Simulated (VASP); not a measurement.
# The band structure of 1T-CdCl₂ bilayer

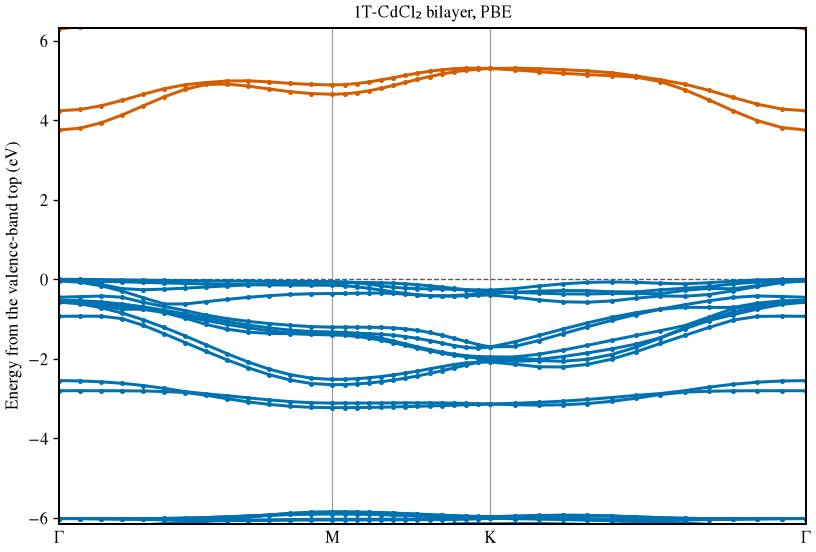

1T-CdCl₂ bilayer, with a = 3.835 Å in the plane. These bands were computed with PBE in VASP (a plane-wave cutoff of 360 eV and 9 × 9 × 1 k-points). Dots are the computed points. Zero is the top of the valence band.

Both band edges lie at Γ on this path. The smallest gap on the path, 3.75 eV, is a vertical one to within 0.01 eV. The top valence bands (12 of them) reach down to −3.2 eV. PBE as a rule gives too small a gap, so the measured one is probably larger. The run leaves out spin–orbit coupling, which splits some of these bands by up to a few tenths of an eV.

| point | highest filled (eV) | lowest empty (eV) | difference (eV) |
| --- | --- | --- | --- |
| Γ | 0.00 | 3.75 | 3.75 |
| M | −0.06 | 4.65 | 4.71 |
| K | −0.27 | 5.30 | 5.57 |

Cost of the run (VASP, SCF and bands, PBE+D3(BJ), CdCl2, 6 atoms, k-mesh 9×9×1, cutoff 360 eV): 58 s of wall time on 4 MPI ranks of Intel Xeon Platinum 8259CL at 2.50GHz (Skylake/Cascade Lake), shared host.
